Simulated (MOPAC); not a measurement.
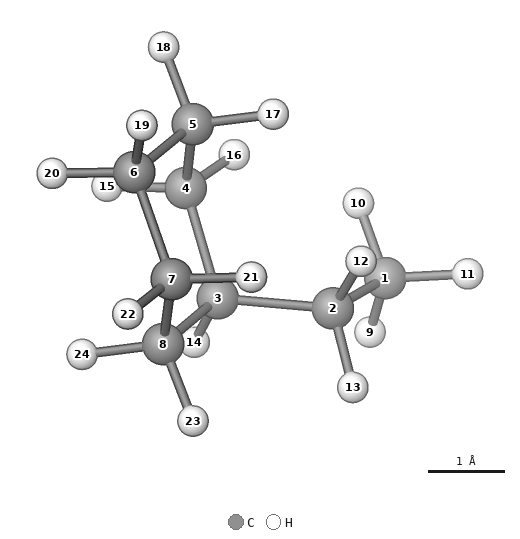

Fig. 1: The structure as given in the input (ball-and-stick view, seen at a tilt; atoms are numbered from 1 in the order of the input). Bond lengths as drawn: C–C 1.51 to 1.53 Å and C–H 1.10 to 1.12 Å.

# Geometry relaxation of C8H16 (charge +1) (part 1 of 5)

- system: C8H16 (ethylcyclohexane), charge +1, multiplicity 2
- method: PM3, unrestricted (MOPAC 23.2.5)

The geometry was optimised with PM3.

### Output
```
MOPAC v23.2.5
PM3 CALCULATION RESULTS

 *  PM3        - The PM3 Hamiltonian to be used
 *  UHF        - UNRESTRICTED HARTREE-FOCK CALCULATION
 *
 *
 *
 *                 CHARGE ON SYSTEM = +1
 *
 *
 *
 *  THREADS=1  - MULTI-THREADING NOT USED
 *  CYCLES=    - DO A MAXIMUM OF 300 STEPS
 *  GNORM      - EXIT WHEN GRADIENT NORM DROPS BELOW 0.050
 *  AUX        - OUTPUT AUXILIARY INFORMATION
 *  DISP       - PRINT DISPERSION AND HYDROGEN BOND ENERGIES
DISP CHARGE=1 UHF GNORM=0.05 CYCLES=300 PM3 AUX(PRECISION=6) THREADS=1
 C8H16

   ATOM   CHEMICAL          X               Y               Z
  NUMBER   SYMBOL      (ANGSTROMS)     (ANGSTROMS)     (ANGSTROMS)

     1       C          2.60748000  *   0.92257500  *  -0.20853600  *
     2       C          1.57363600  *   0.10324100  *   0.53285400  *
     3       C          0.60233500  *  -0.57816500  *  -0.43377700  *
     4       C         -0.22366200  *   0.44411300  *  -1.21699600  *
     5       C         -1.31967100  *   1.09109200  *  -0.38606200  *
     6       C         -2.21166400  *   0.04527100  *   0.26140900  *
     7       C         -1.38820000  *  -0.90808300  *   1.11129900  *
     8       C         -0.30486800  *  -1.57854100  *   0.28221200  *
     9       H          3.30048200  *   0.28766700  *  -0.77583900  *
    10       H          2.11922300  *   1.59919000  *  -0.93066100  *
    11       H          3.20561800  *   1.53472100  *   0.47695400  *
    12       H          1.01561200  *   0.74930800  *   1.24088900  *
    13       H          2.07410600  *  -0.66142800  *   1.15948400  *
    14       H          1.22012500  *  -1.15058800  *  -1.17073300  *
    15       H         -0.67219100  *  -0.04964600  *  -2.10106700  *
    16       H          0.46326800  *   1.22755300  *  -1.61012800  *
    17       H         -0.87288400  *   1.73907500  *   0.39527600  *
    18       H         -1.92428000  *   1.76429300  *  -1.02405000  *
    19       H         -2.98689500  *   0.53598400  *   0.88060700  *
    20       H         -2.75970500  *  -0.52023600  *  -0.51833700  *
    21       H         -0.93405900  *  -0.35993000  *   1.96138500  *
    22       H         -2.04364500  *  -1.67643900  *   1.56486600  *
    23       H          0.30255800  *  -2.24544200  *   0.92533500  *
    24       H         -0.77851300  *  -2.23701800  *  -0.47355200  *

          CARTESIAN COORDINATES

    NO.       ATOM           X           Y           Z

     1         C          2.6075      0.9226     -0.2085
     2         C          1.5736      0.1032      0.5329
     3         C          0.6023     -0.5782     -0.4338
     4         C         -0.2237      0.4441     -1.2170
     5         C         -1.3197      1.0911     -0.3861
     6         C         -2.2117      0.0453      0.2614
     7         C         -1.3882     -0.9081      1.1113
     8         C         -0.3049     -1.5785      0.2822
     9         H          3.3005      0.2877     -0.7758
    10         H          2.1192      1.5992     -0.9307
    11         H          3.2056      1.5347      0.4770
    12         H          1.0156      0.7493      1.2409
    13         H          2.0741     -0.6614      1.1595
    14         H          1.2201     -1.1506     -1.1707
    15         H         -0.6722     -0.0496     -2.1011
    16         H          0.4633      1.2276     -1.6101
    17         H         -0.8729      1.7391      0.3953
    18         H         -1.9243      1.7643     -1.0240
    19         H         -2.9869      0.5360      0.8806
    20         H         -2.7597     -0.5202     -0.5183
    21         H         -0.9341     -0.3599      1.9614
    22         H         -2.0436     -1.6764      1.5649
    23         H          0.3026     -2.2454      0.9253
    24         H         -0.7785     -2.2370     -0.4736

           Empirical Formula: C8 H16  =    24 atoms

      MOLECULAR POINT GROUP   :   C1

          UHF CALCULATION, NO. OF ALPHA ELECTRONS =   24
                           NO. OF BETA  ELECTRONS =   23

          Geometry optimization using EF

          DIAGONAL MATRIX USED AS START HESSIAN
```

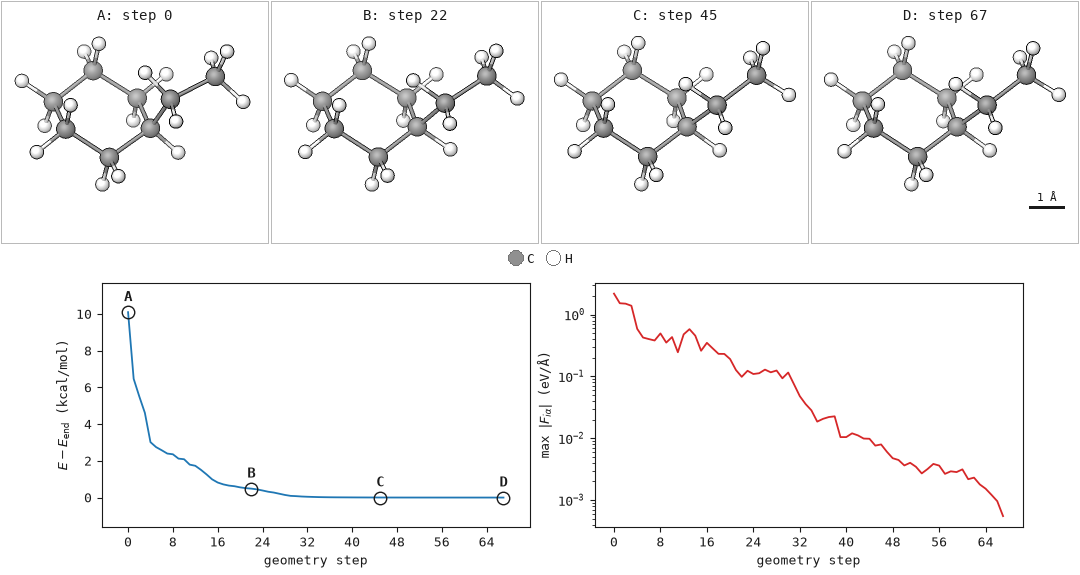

Fig. 2: Frames of the relaxation (ball-and-stick view, seen at a tilt) above the curves, on which the letters mark them (steps are counted from 0).

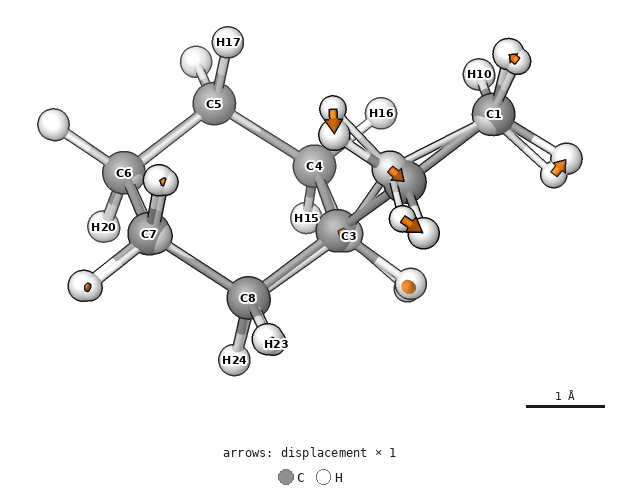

Fig. 3: Start (faint) and end (solid) with the displacements as orange arrows, at true length (ball-and-stick view, seen at a tilt). The two geometries are laid on each other by the best rigid fit. The largest moves after the best rigid fit, 0.33 Å, are those of H12 and H13. Largest moves by element: H 0.33 Å, C 0.26 Å. Distances before and after: C3–H14 1.119 → 1.180 Å, C2–H12 1.109 → 1.151 Å, C3–C4 1.530 → 1.502 Å, C1–C2 1.513 → 1.493 Å. Among the angles that change: C2–C3–H14 107.1° → 83.9°, C3–C2–H12 110.1° → 89.9°, C1–C2–C3 111.4° → 118.3°. After 67 geometry steps the energy has fallen by 10.1 kcal/mol. The largest force component goes from 2.2 to 0.00055 eV/Å. (Atoms are counted from 1 in the order of the input.)

```
 CYCLE:     1 TIME:   0.023 TIME LEFT:  2.00D  GRAD.:   107.403 HEAT:  207.2754
 CYCLE:     2 TIME:   0.023 TIME LEFT:  2.00D  GRAD.:    75.857 HEAT:  203.6436
 CYCLE:     3 TIME:   0.008 TIME LEFT:  2.00D  GRAD.:    82.682 HEAT:  202.6864
 CYCLE:     4 TIME:   0.012 TIME LEFT:  2.00D  GRAD.:    78.498 HEAT:  201.7886
 CYCLE:     5 TIME:   0.020 TIME LEFT:  2.00D  GRAD.:    32.792 HEAT:  200.1913
 CYCLE:     6 TIME:   0.016 TIME LEFT:  2.00D  GRAD.:    27.118 HEAT:  199.9218
 CYCLE:     7 TIME:   0.008 TIME LEFT:  2.00D  GRAD.:    25.827 HEAT:  199.7517
 CYCLE:     8 TIME:   0.008 TIME LEFT:  2.00D  GRAD.:    24.804 HEAT:  199.5704
 CYCLE:     9 TIME:   0.008 TIME LEFT:  2.00D  GRAD.:    30.393 HEAT:  199.5310
 CYCLE:    10 TIME:   0.012 TIME LEFT:  2.00D  GRAD.:    23.875 HEAT:  199.2944
 CYCLE:    11 TIME:   0.008 TIME LEFT:  2.00D  GRAD.:    29.731 HEAT:  199.2605
 CYCLE:    12 TIME:   0.008 TIME LEFT:  2.00D  GRAD.:    20.917 HEAT:  198.9675
 CYCLE:    13 TIME:   0.008 TIME LEFT:  2.00D  GRAD.:    34.457 HEAT:  198.9040
 CYCLE:    14 TIME:   0.008 TIME LEFT:  2.00D  GRAD.:    31.900 HEAT:  198.6849
 CYCLE:    15 TIME:   0.012 TIME LEFT:  2.00D  GRAD.:    30.332 HEAT:  198.4359
 CYCLE:    16 TIME:   0.008 TIME LEFT:  2.00D  GRAD.:    22.309 HEAT:  198.1658
 CYCLE:    17 TIME:   0.008 TIME LEFT:  2.00D  GRAD.:    23.214 HEAT:  197.9918
 CYCLE:    18 TIME:   0.008 TIME LEFT:  2.00D  GRAD.:    17.606 HEAT:  197.8905
 CYCLE:    19 TIME:   0.008 TIME LEFT:  2.00D  GRAD.:    17.578 HEAT:  197.8245
 CYCLE:    20 TIME:   0.008 TIME LEFT:  2.00D  GRAD.:    14.962 HEAT:  197.7898
 CYCLE:    21 TIME:   0.008 TIME LEFT:  2.00D  GRAD.:    11.393 HEAT:  197.7280
 CYCLE:    22 TIME:   0.008 TIME LEFT:  2.00D  GRAD.:     7.153 HEAT:  197.6855
 CYCLE:    23 TIME:   0.008 TIME LEFT:  2.00D  GRAD.:     7.237 HEAT:  197.6585
 CYCLE:    24 TIME:   0.008 TIME LEFT:  2.00D  GRAD.:     5.830 HEAT:  197.6187
 CYCLE:    25 TIME:   0.008 TIME LEFT:  2.00D  GRAD.:     6.532 HEAT:  197.5577
 CYCLE:    26 TIME:   0.008 TIME LEFT:  2.00D  GRAD.:     7.613 HEAT:  197.4907
 CYCLE:    27 TIME:   0.008 TIME LEFT:  2.00D  GRAD.:     8.929 HEAT:  197.4458
 CYCLE:    28 TIME:   0.008 TIME LEFT:  2.00D  GRAD.:     7.906 HEAT:  197.3802
 CYCLE:    29 TIME:   0.008 TIME LEFT:  2.00D  GRAD.:     9.148 HEAT:  197.3148
 CYCLE:    30 TIME:   0.008 TIME LEFT:  2.00D  GRAD.:     6.447 HEAT:  197.2646
 CYCLE:    31 TIME:   0.008 TIME LEFT:  2.00D  GRAD.:     6.936 HEAT:  197.2494
 CYCLE:    32 TIME:   0.008 TIME LEFT:  2.00D  GRAD.:     4.794 HEAT:  197.2291
 CYCLE:    33 TIME:   0.008 TIME LEFT:  2.00D  GRAD.:     3.449 HEAT:  197.2162
 CYCLE:    34 TIME:   0.008 TIME LEFT:  2.00D  GRAD.:     2.276 HEAT:  197.2065
 CYCLE:    35 TIME:   0.008 TIME LEFT:  2.00D  GRAD.:     1.930 HEAT:  197.1976
 CYCLE:    36 TIME:   0.008 TIME LEFT:  2.00D  GRAD.:     1.506 HEAT:  197.1923
 CYCLE:    37 TIME:   0.012 TIME LEFT:  2.00D  GRAD.:     1.182 HEAT:  197.1880
 CYCLE:    38 TIME:   0.004 TIME LEFT:  2.00D  GRAD.:     1.281 HEAT:  197.1855
 CYCLE:    39 TIME:   0.008 TIME LEFT:  2.00D  GRAD.:     1.257 HEAT:  197.1836
 CYCLE:    40 TIME:   0.008 TIME LEFT:  2.00D  GRAD.:     0.806 HEAT:  197.1820
 CYCLE:    41 TIME:   0.008 TIME LEFT:  2.00D  GRAD.:     0.772 HEAT:  197.1804
 CYCLE:    42 TIME:   0.008 TIME LEFT:  2.00D  GRAD.:     0.788 HEAT:  197.1790
 CYCLE:    43 TIME:   0.008 TIME LEFT:  2.00D  GRAD.:     0.624 HEAT:  197.1781
 CYCLE:    44 TIME:   0.008 TIME LEFT:  2.00D  GRAD.:     0.628 HEAT:  197.1769
 CYCLE:    45 TIME:   0.008 TIME LEFT:  2.00D  GRAD.:     0.637 HEAT:  197.1760
 CYCLE:    46 TIME:   0.012 TIME LEFT:  2.00D  GRAD.:     0.493 HEAT:  197.1752
 CYCLE:    47 TIME:   0.004 TIME LEFT:  2.00D  GRAD.:     0.375 HEAT:  197.1748
 CYCLE:    48 TIME:   0.012 TIME LEFT:  2.00D  GRAD.:     0.354 HEAT:  197.1745
 CYCLE:    49 TIME:   0.008 TIME LEFT:  2.00D  GRAD.:     0.365 HEAT:  197.1743
 CYCLE:    50 TIME:   0.004 TIME LEFT:  2.00D  GRAD.:     0.329 HEAT:  197.1740
 CYCLE:    51 TIME:   0.008 TIME LEFT:  2.00D  GRAD.:     0.275 HEAT:  197.1738
 CYCLE:    52 TIME:   0.008 TIME LEFT:  2.00D  GRAD.:     0.228 HEAT:  197.1737
 CYCLE:    53 TIME:   0.008 TIME LEFT:  2.00D  GRAD.:     0.230 HEAT:  197.1736
 CYCLE:    54 TIME:   0.008 TIME LEFT:  2.00D  GRAD.:     0.168 HEAT:  197.1735
 CYCLE:    55 TIME:   0.008 TIME LEFT:  2.00D  GRAD.:     0.173 HEAT:  197.1733
 CYCLE:    56 TIME:   0.008 TIME LEFT:  2.00D  GRAD.:     0.200 HEAT:  197.1732
 CYCLE:    57 TIME:   0.008 TIME LEFT:  2.00D  GRAD.:     0.187 HEAT:  197.1732
 CYCLE:    58 TIME:   0.008 TIME LEFT:  2.00D  GRAD.:     0.182 HEAT:  197.1730
 CYCLE:    59 TIME:   0.008 TIME LEFT:  2.00D  GRAD.:     0.215 HEAT:  197.1730
 CYCLE:    60 TIME:   0.008 TIME LEFT:  2.00D  GRAD.:     0.205 HEAT:  197.1729
 CYCLE:    61 TIME:   0.008 TIME LEFT:  2.00D  GRAD.:     0.183 HEAT:  197.1728
 CYCLE:    62 TIME:   0.008 TIME LEFT:  2.00D  GRAD.:     0.183 HEAT:  197.1727
 CYCLE:    63 TIME:   0.004 TIME LEFT:  2.00D  GRAD.:     0.164 HEAT:  197.1727
 CYCLE:    64 TIME:   0.012 TIME LEFT:  2.00D  GRAD.:     0.116 HEAT:  197.1726
 CYCLE:    65 TIME:   0.004 TIME LEFT:  2.00D  GRAD.:     0.097 HEAT:  197.1725
 CYCLE:    66 TIME:   0.008 TIME LEFT:  2.00D  GRAD.:     0.090 HEAT:  197.1725
 CYCLE:    67 TIME:   0.008 TIME LEFT:  2.00D  GRAD.:     0.064 HEAT:  197.1725
 CYCLE:    68 TIME:   0.008 TIME LEFT:  2.00D  GRAD.:     0.046 HEAT:  197.1724

     GRADIENT =  0.04574 IS LESS THAN CUTOFF =  0.05000

 -------------------------------------------------------------------------------
 DISP CHARGE=1 UHF GNORM=0.05 CYCLES=300 PM3 AUX(PRECISION=6) THREADS=1
 C8H16

     GEOMETRY OPTIMISED USING EIGENVECTOR FOLLOWING (EF).
     SCF FIELD WAS ACHIEVED

                              PM3 CALCULATION

          FINAL HEAT OF FORMATION =        197.17244 KCAL/MOL =     824.96950 KJ/MOL

          TOTAL ENERGY            =     -27347.40923 KCAL/MOL = ELECTRONIC ENERGY + CORE-CORE REPULSION
          ENERGY OF ATOMS         =      27544.58168 KCAL/MOL
                              SUM =        197.17244 KCAL/MOL
          DISPERSION ENERGY       =          0.00000 KCAL/MOL
                              SUM =        197.17244 KCAL/MOL = FINAL HEAT OF FORMATION

          TOTAL ENERGY            =      -1185.89590 EV
          ELECTRONIC ENERGY       =      -6661.71726 EV
          CORE-CORE REPULSION     =       5475.82135 EV
          COSMO AREA              =        164.92 SQUARE ANGSTROMS
          COSMO VOLUME            =        169.11 CUBIC ANGSTROMS

          GRADIENT NORM           =          0.04574          =       0.00934 PER ATOM
          IONIZATION POTENTIAL    =         15.556266 EV
          ALPHA SOMO LUMO (EV)    =        -15.556 -3.979
          BETA  SOMO LUMO (EV)    =        -15.678 -9.040
          NO. OF ALPHA ELECTRONS  =         24
          NO. OF BETA  ELECTRONS  =         23
          MOLECULAR WEIGHT        =        112.2144         POINT GROUP:  C1

          MOLECULAR DIMENSIONS (Angstroms)

            Atom       Atom       Distance
            H    19    H     9     6.68626
            H    23    H    18     4.70885
            H    15    H    11     3.83764

          SCF CALCULATIONS        =         72

          WALL-CLOCK TIME         =      0.609 SECONDS
          COMPUTATION TIME        =      0.608 SECONDS

   ATOM   CHEMICAL          X               Y               Z
  NUMBER   SYMBOL      (ANGSTROMS)     (ANGSTROMS)     (ANGSTROMS)

     1       C          2.62404289  *   0.98345790  *  -0.22394436  *
     2       C          1.74531968  *  -0.03748368  *   0.41970667  *
     3       C          0.53253692  *  -0.54489870  *  -0.35970118  *
     4       C         -0.22037315  *   0.44565551  *  -1.20148016  *
     5       C         -1.34732627  *   1.09591770  *  -0.39887728  *
     6       C         -2.24853389  *   0.05784925  *   0.24237536  *
     7       C         -1.45221155  *  -0.89174547  *   1.11726846  *
     8       C         -0.32920393  *  -1.56657799  *   0.33121336  *
     9       H          3.45814175  *   0.51877706  *  -0.77176872  *
    10       H          2.07198098  *   1.62914505  *  -0.92960057  *
    11       H          3.08275947  *   1.63555101  *   0.53725098  *
    12       H          1.04376801  *   0.42046145  *   1.20879440  *
    13       H          2.31133976  *  -0.80579865  *   0.99386598  *
    14       H          1.34244422  *  -1.10504214  *  -1.00921450  *
    15       H         -0.64825653  *  -0.07093893  *  -2.08813838  *
    16       H          0.47090985  *   1.22354820  *  -1.60254092  *
    17       H         -0.90383832  *   1.75699958  *   0.37568485  *
    18       H         -1.93434207  *   1.75807252  *  -1.06514648  *
    19       H         -3.02871276  *   0.56182368  *   0.84838993  *
    20       H         -2.79992467  *  -0.50769425  *  -0.53623824  *
    21       H         -1.01243730  *  -0.34987206  *   1.98259050  *
    22       H         -2.11539309  *  -1.66639976  *   1.54988282  *
    23       H          0.27222328  *  -2.22206741  *   0.99461202  *
    24       H         -0.77436104  *  -2.24181948  *  -0.43330639  *

                             CARTESIAN COORDINATES

   1    C        2.624042887     0.983457902    -0.223944365
   2    C        1.745319675    -0.037483679     0.419706673
   3    C        0.532536925    -0.544898696    -0.359701181
   4    C       -0.220373154     0.445655510    -1.201480159
   5    C       -1.347326265     1.095917699    -0.398877280
   6    C       -2.248533895     0.057849246     0.242375358
   7    C       -1.452211548    -0.891745474     1.117268464
   8    C       -0.329203928    -1.566577991     0.331213364
   9    H        3.458141752     0.518777059    -0.771768725
  10    H        2.071980980     1.629145052    -0.929600565
  11    H        3.082759473     1.635551012     0.537250985
  12    H        1.043768012     0.420461446     1.208794403
  13    H        2.311339761    -0.805798654     0.993865983
  14    H        1.342444220    -1.105042136    -1.009214500
  15    H       -0.648256532    -0.070938935    -2.088138379
  16    H        0.470909848     1.223548201    -1.602540921
  17    H       -0.903838316     1.756999578     0.375684851
  18    H       -1.934342066     1.758072522    -1.065146484
  19    H       -3.028712755     0.561823682     0.848389926
  20    H       -2.799924666    -0.507694247    -0.536238240
  21    H       -1.012437304    -0.349872065     1.982590497
  22    H       -2.115393089    -1.666399758     1.549882821
  23    H        0.272223281    -2.222067412     0.994612022
  24    H       -0.774361044    -2.241819479    -0.433306388

           Empirical Formula: C8 H16  =    24 atoms

      MOLECULAR POINT GROUP   :   C1

          ALPHA EIGENVALUES
 -47.56727 -39.99132 -35.79532 -34.05067 -29.05349 -26.78367 -26.03178 -23.36331
 -22.78649 -21.48938 -20.73468 -20.09947 -19.45493 -19.25176 -19.02185 -18.56729
 -18.36323 -17.82964 -17.45160 -16.73891 -16.58515 -16.08733 -16.03721 -15.55627
  -3.97912  -3.38623  -2.76727  -2.04495  -1.98763  -1.77090  -1.23217  -0.96431
  -0.84903  -0.78639  -0.63952  -0.57069  -0.46738  -0.37257  -0.33466  -0.22645
  -0.12260   0.01692   0.17493   0.35101   0.48630   0.77178   0.94780   1.04615

           BETA EIGENVALUES
 -47.28968 -39.77644 -35.73357 -33.86995 -28.78335 -26.68525 -25.62424 -23.12831
 -22.27191 -21.13485 -20.59786 -19.77845 -19.35196 -19.02242 -18.94954 -18.37726
 -18.23203 -17.51139 -17.18384 -16.45553 -16.05330 -15.97636 -15.67779  -9.03970
  -3.24835  -2.89288  -2.33573  -1.92099  -1.83555  -1.61808  -1.14637  -0.94282
  -0.81785  -0.73475  -0.59193  -0.52310  -0.42988  -0.31942  -0.29590  -0.18344
  -0.10549   0.05016   0.20414   0.36724   0.49631   0.78701   0.96547   1.05794

              NET ATOMIC CHARGES AND DIPOLE CONTRIBUTIONS

  ATOM NO.   TYPE          CHARGE      No. of ELECS.   s-Pop       p-Pop
    1          C          -0.158893        4.1589     1.14157     3.01732
    2          C          -0.019511        4.0195     1.18770     2.83181
    3          C           0.036345        3.9637     1.21078     2.75288
    4          C          -0.135701        4.1357     1.17025     2.96545
    5          C          -0.084978        4.0850     1.16310     2.92187
    6          C          -0.117625        4.1176     1.16148     2.95614
    7          C          -0.085160        4.0852     1.16354     2.92162
    8          C          -0.133786        4.1338     1.16975     2.96403
    9          H           0.095495        0.9045     0.90450
   10          H           0.083485        0.9165     0.91652
   11          H           0.106607        0.8934     0.89339
   12          H           0.188375        0.8116     0.81163
   13          H           0.125598        0.8744     0.87440
   14          H           0.211159        0.7888     0.78884
   15          H           0.114023        0.8860     0.88598
   16          H           0.094041        0.9060     0.90596
   17          H           0.060337        0.9397     0.93966
   18          H           0.092283        0.9077     0.90772
   19          H           0.093759        0.9062     0.90624
   20          H           0.078857        0.9211     0.92114
   21          H           0.059927        0.9401     0.94007
   22          H           0.092901        0.9071     0.90710
   23          H           0.088240        0.9118     0.91176
   24          H           0.114224        0.8858     0.88578
 DIPOLE           X         Y         Z       TOTAL
 POINT-CHG.     3.483    -0.680    -0.144     3.551
 HYBRID         0.354    -0.231    -0.059     0.427
 SUM            3.837    -0.911    -0.204     3.949

          ATOMIC ORBITAL ELECTRON POPULATIONS
```
